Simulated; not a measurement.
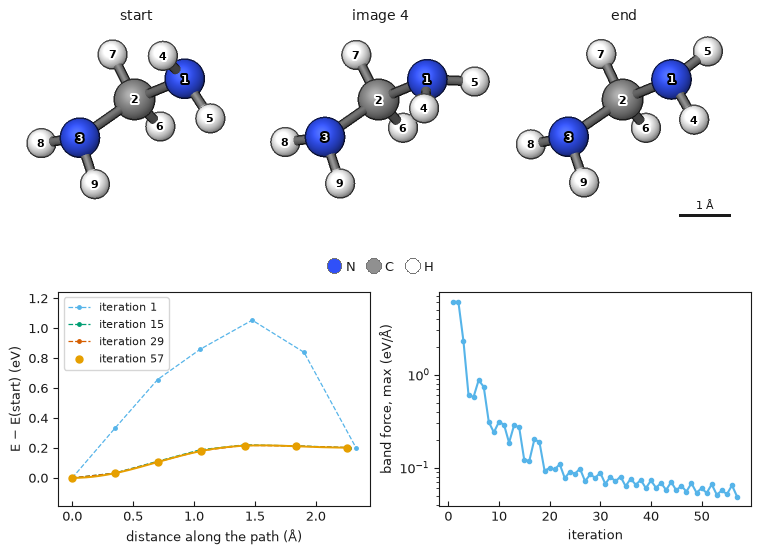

A nudged-elastic-band calculation for CH6N2. Images are numbered from 0 (start) to 6 (end). The plot follows the band through its iterations. A ball-and-stick model, seen from a free direction.

Theory: RHF/def2-SVP. Set-up: 5 movable images; climbing image; force threshold 0.05 eV/Å; iteration limit 60; optimiser L-BFGS; starting path through a guess of the saddle point.

Did the band converge, and can the barrier be trusted?

Answer. The run is converged, with reservations. The band converged in 57 iterations. The largest component of the band force went from 6.1 to 0.049 eV/Å. The climbing image converged on the top of the path. Its curvatures weren't checked. So low a barrier is close to what the force threshold can resolve. The first iteration put the highest image at 1.054 eV. Forward barrier 0.215 eV, backward barrier 0.013 eV, with image 4 at the top; the reaction energy is +0.202 eV.

Cost: 3.4 min on 1 thread of Arm Neoverse V1, with other jobs on the host, peak memory 0.14 GiB.
